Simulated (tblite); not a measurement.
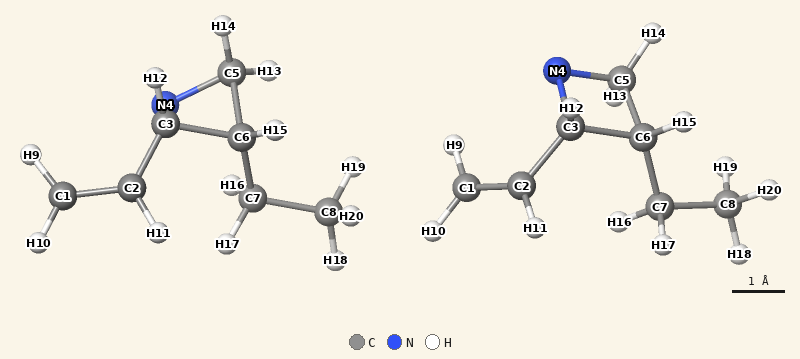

Two geometries of C₇H₁₂N (multiplicity 2), drawn at one scale. One is the start of a relaxation, the other its converged end. The picture is a ball-and-stick view, seen at a tilt.

These are results of GFN2-xTB geometry optimisation, gas phase in tblite 0.8.0, not measurements. 

Question: Which geometry has the lower energy?

Answer: The right one is the relaxed one. The energy falls by 1.450 eV in 125 geometry steps. The largest moves after the best rigid fit, 1.19 Å, are those of N4 and H13. By element the largest moves are H 1.19 Å, N 1.18 Å, C 0.66 Å. Some distances before and after: N4–C5 1.477 → 1.434 Å, C1–C2 1.362 → 1.319 Å, C7–H16 1.135 → 1.093 Å, C6–C7 1.485 → 1.520 Å. Among the angles between lasting bonds that change: H13–C5–H14 118.6° → 107.2°, C2–C3–H12 117.8° → 106.7°, C3–C2–H11 124.8° → 114.2°. Groups turn about C2–C3 by about 55°, C5–C6 by about 50°, C3–C6 by about 45°. The run took 0.73 s on 1 thread of Arm Neoverse V2 (shared host).
